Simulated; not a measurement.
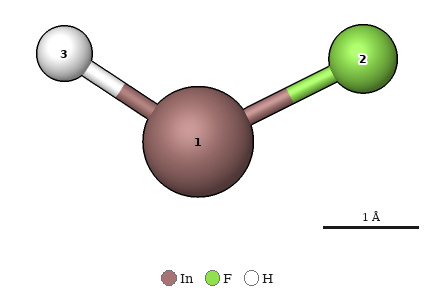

*The starting structure (ball-and-stick view, seen on its broad side; atoms are numbered from 1 in the order of the input). Sticks mark near contacts.*

Bond lengths as drawn: F–In 1.94 Å and H–In 1.69 Å.

# InHF: geometry relaxation

InHF, multiplicity 2, computed with B3LYP/def2-SVP, UKS, core potentials def2-SVP.

Figures and captions count atoms from 1; the log counts them from 0 in places.

The input:
```yaml
crystal:
  periodic: [false, false, false]
  atoms:
    - symbol: In
      position_ang: [0.480100, 0.042500, 0.210000]
    - symbol: F
      position_ang: [1.185900, -1.654700, 0.841500]
    - symbol: H
      position_ang: [1.388500, 1.454700, 0.410200]
basis:
  gaussian: {orbitals: def2-SVP}
magnetization: {spin_polarized: true, initial_magnetization: 1}
hamiltonian: {xc: {name: B3LYP}}
relax: {}
```

Run on 1 thread of Arm Neoverse V2, 24 GiB of memory available, shared host.

Run as:
```bash
dft run molecule.yaml --threads 1 --pin off --max-ram 3480MiB --events-out events.jsonl --progress --plain --runs-dir runs
```

What the program printed:
```
The last accepted step is kept in runs//last_step.txt (removed where the run ends without a failure and the disk answers)
Functional definition: B3LYP
  name "B3LYP"
  parameter a0 = 0.2
  parameter ax = 0.72
  parameter ac = 0.81
  exchange = (1 - a0 - ax)*slater_x + ax*b88_x + a0*exact_x
  correlation = (1 - ac)*vwn_rpa_c + ac*lyp_c
562 factors; integrals over basis functions are off by at most 3.7e-4 eV
mean field evaluation 1: about -7902.9898 eV, gradient 2.9e1 eV
mean field evaluation 2: about -7854.0528 eV, gradient 1.2e2 eV
mean field evaluation 4: about -7906.0663 eV, gradient 2.7e0 eV
mean field evaluation 8: about -7906.1224 eV, gradient 4.1e-2 eV
mean field evaluation 16: about -7906.1224 eV, gradient 1.9e-5 eV
mean field -7906.12244101 eV, -290.5446407448 hartree, gradient 1.9e-5 eV, S^2 0.754634; 0 other end points of the search recorded, 0 dependent functions left out
the calculation of the forces begins
reference -7906.12264364 eV, -290.5446481912 hartree; 16, 15 occupied and 29, 30 virtual orbitals, 562 factors
relax step   1: F+E_penalty+E_count = -7906.12244101 eV  Δ(F+E_penalty+E_count) = +0.000e0 eV  max|allowed force component| = 1.165e0 eV/Å  Δτ_max = 0.0000 Å  (28 SCF iters, accepted)
these checks for a lower state are left out or cut short: starts, cluster_reference, orbital_swaps, neighbouring_geometries, increment
562 factors; integrals over basis functions are off by at most 4.5e-4 eV
mean field -7906.22227744 eV, -290.5483096661 hartree, gradient 2.3e-5 eV, S^2 0.756952; 0 other end points of the search recorded, 0 dependent functions left out
the calculation of the forces begins
reference -7906.22247931 eV, -290.5483170847 hartree; 16, 15 occupied and 29, 30 virtual orbitals, 562 factors
relax step   2: F+E_penalty+E_count = -7906.22227744 eV  Δ(F+E_penalty+E_count) = -9.984e-2 eV  max|allowed force component| = 7.984e-2 eV/Å  Δτ_max = 0.0839 Å  (31 SCF iters, accepted)
these checks for a lower state are left out or cut short: starts, cluster_reference, orbital_swaps, neighbouring_geometries, increment
562 factors; integrals over basis functions are off by at most 4.5e-4 eV
mean field evaluation 32: about -7906.2229 eV, gradient 1.6e-5 eV
mean field -7906.22294092 eV, -290.5483340484 hartree, gradient 1.6e-5 eV, S^2 0.757068; 0 other end points of the search recorded, 0 dependent functions left out
the calculation of the forces begins
reference -7906.22314272 eV, -290.5483414643 hartree; 16, 15 occupied and 29, 30 virtual orbitals, 562 factors
relax step   3: F+E_penalty+E_count = -7906.22294092 eV  Δ(F+E_penalty+E_count) = -6.635e-4 eV  max|allowed force component| = 1.177e-2 eV/Å  Δτ_max = 0.0166 Å  (32 SCF iters, accepted)
these checks for a lower state are left out or cut short: starts, cluster_reference, orbital_swaps, neighbouring_geometries, increment
562 factors; integrals over basis functions are off by at most 4.5e-4 eV
mean field -7906.22297762 eV, -290.5483353971 hartree, gradient 2.0e-5 eV, S^2 0.757049; 0 other end points of the search recorded, 0 dependent functions left out
the calculation of the forces begins
reference -7906.22317944 eV, -290.5483428140 hartree; 16, 15 occupied and 29, 30 virtual orbitals, 562 factors
relax step   4: F+E_penalty+E_count = -7906.22297762 eV  Δ(F+E_penalty+E_count) = -3.670e-5 eV  max|allowed force component| = 6.686e-4 eV/Å  Δτ_max = 0.0036 Å  (25 SCF iters, accepted)
```

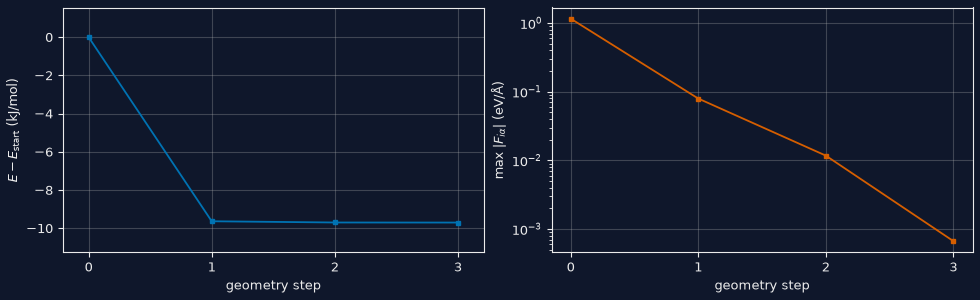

*Progress of the relaxation, step by step (the first geometry is step 0 here and step 1 in the log).*

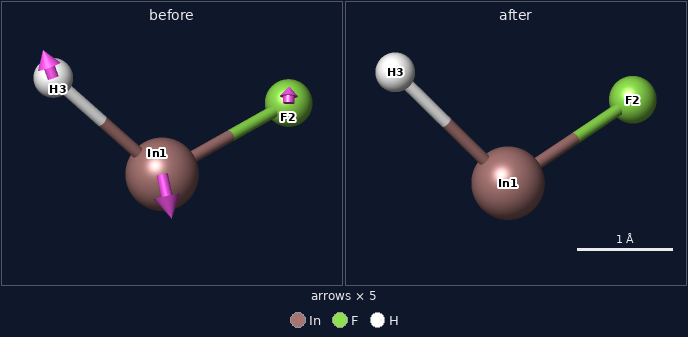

*Before (left) and after (right) the relaxation, at one scale (ball-and-stick view, seen at a tilt). The pink arrows give the displacements, magnified 5 times.*

After 3 geometry steps the energy has fallen by 9.70 kJ/mol. The largest force component goes from 1.2 to 0.00067 eV/Å. The atom that moves furthest after the best rigid fit is In1 (0.096 Å). By element the largest moves are In 0.096 Å, H 0.063 Å, F 0.036 Å. Among the contacts that change: In1–H3 1.691 → 1.816 Å, In1–F2 1.944 → 1.989 Å. Among the angles that change: F2–In1–H3 119.7° → 113.0°. (Atoms are counted from 1 in the order of the input.)

```
562 factors; integrals over basis functions are off by at most 4.5e-4 eV
mean field -7906.22297762 eV, -290.5483353971 hartree, gradient 2.0e-5 eV, S^2 0.757049; 1 other end points of the search recorded, 0 dependent functions left out
the calculation of the forces begins
reference -7906.22317944 eV, -290.5483428140 hartree; 16, 15 occupied and 29, 30 virtual orbitals, 562 factors
Total energy: -7906.22317944 eV, -290.5483428140 hartree
Atom 0 at     0.394702     0.019632     0.172462 Å, force    -0.000339     0.000644    -0.000274 eV/Å
Atom 1 at     1.217566    -1.657229     0.857294 Å, force     0.000325    -0.000669     0.000271 eV/Å
Atom 2 at     1.442233     1.480097     0.431944 Å, force     0.000015     0.000024     0.000003 eV/Å
Dipole moment:    -0.304083     0.446856    -0.223640 e Å
```

Trajectory as extended XYZ (Å, eV, eV/Å), 4 frames, from step=1 to step=4:
```
3
Properties=species:S:1:pos:R:3:forces:R:3 step=1 energy=-7906.12244
In    0.4801    0.0425    0.2100   -1.1648  -0.1355  -0.5420
F     1.1859   -1.6547    0.8415    0.4379  -0.7911   0.3472
H     1.3885    1.4547    0.4102    0.7269   0.9266   0.1948
3
Properties=species:S:1:pos:R:3:forces:R:3 step=2 energy=-7906.22228
In    0.4063    0.0181    0.1784   -0.0798   0.0714  -0.0509
F     1.2112   -1.6646    0.8554    0.0553  -0.0729   0.0393
H     1.4370    1.4890    0.4279    0.0245   0.0015   0.0116
3
Properties=species:S:1:pos:R:3:forces:R:3 step=3 energy=-7906.22294
In    0.3916    0.0198    0.1709    0.0118  -0.0007   0.0058
F     1.2192   -1.6543    0.8576   -0.0057  -0.0006  -0.0027
H     1.4437    1.4770    0.4332   -0.0060   0.0012  -0.0031
3
Properties=species:S:1:pos:R:3:forces:R:3 step=4 energy=-7906.22298
In    0.3947    0.0196    0.1725   -0.0003   0.0006  -0.0003
F     1.2176   -1.6572    0.8573    0.0003  -0.0007   0.0003
H     1.4422    1.4801    0.4319    0.0000   0.0000   0.0000
```

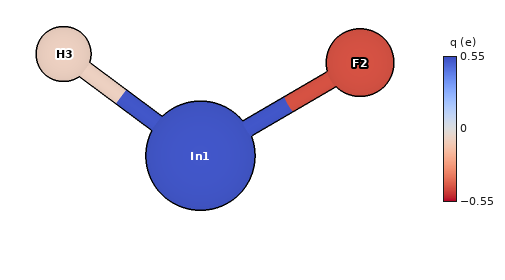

*Mulliken charges, as the colour of each atom (ball-and-stick view, seen on its broad side; atoms are numbered from 1 in the order of the input).*

By element: In +0.52, F −0.44 and H −0.08 e.

Key numbers:

| quantity | value |
| --- | --- |
| outcome | converged |
| total energy | −290.548343 hartree |
| basis functions | 45 |
| largest force | 0.001 eV/Å |
| ⟨S²⟩ | 0.757 |
| SCF solution under orbital rotations | stable |
| dipole moment | 2.81 D |
| wall time | 7.5 s |
| peak memory | 0.12 GiB |
